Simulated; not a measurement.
# C2Ti2: single-point calculation

System: C2Ti2, multiplicity 2.
Method: UKS PBE0/def2-TZVPD.

The geometry was changed on purpose from one at this level: PBE0-D4/def2-SVP.

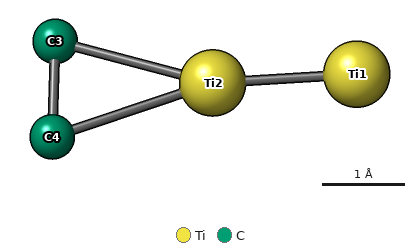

**Figure 1.** The structure (ball-and-stick view, seen at a tilt; atoms are numbered from 1 in the order of the input). Sticks mark near contacts.

### Input file
```yaml
crystal:
  periodic: [false, false, false]
  atoms:
    - {symbol: Ti, position_ang: [-0.858421, -0.550142, -2.079805]}
    - {symbol: Ti, position_ang: [-0.185704, -0.117031, -0.486426]}
    - {symbol: C, position_ang: [0.267438, -0.228466, 1.522728]}
    - {symbol: C, position_ang: [0.818273, 0.854264, 1.055224]}
basis:
  gaussian: {orbitals: def2-TZVPD}
magnetization: {spin_polarized: true, initial_magnetization: 1}
hamiltonian: {xc: {name: PBE0}}
scf: {lower_state_search: off}
```

Run on 4 threads of Intel Xeon, 15 GiB of memory available, shared host.

Command:
```bash
dft run in.yaml --threads 4 --pin off --events-out ev --progress --plain --max-ram 3916MiB
```

### Output
```
Error: a molecule whose nuclei and cores have a total charge of 56 cannot have a net charge of 0 together with 1 unpaired electrons
```

### What the run reported

| quantity | value |
| --- | --- |
| outcome | refused by the program |

### Diagnosis

The input was spoiled on purpose: the charge and multiplicity don't fit the number of electrons. The program refused the input: “a molecule whose nuclei and cores have a total charge of 56 cannot have a net charge of 0 together with 1 unpaired electrons”

Run time: the run behind this (4 atoms in its input) lasted 0.05 s of wall time on 4 threads of Intel Xeon Platinum 8488C. The machine was shared with other jobs. The program was a development build.
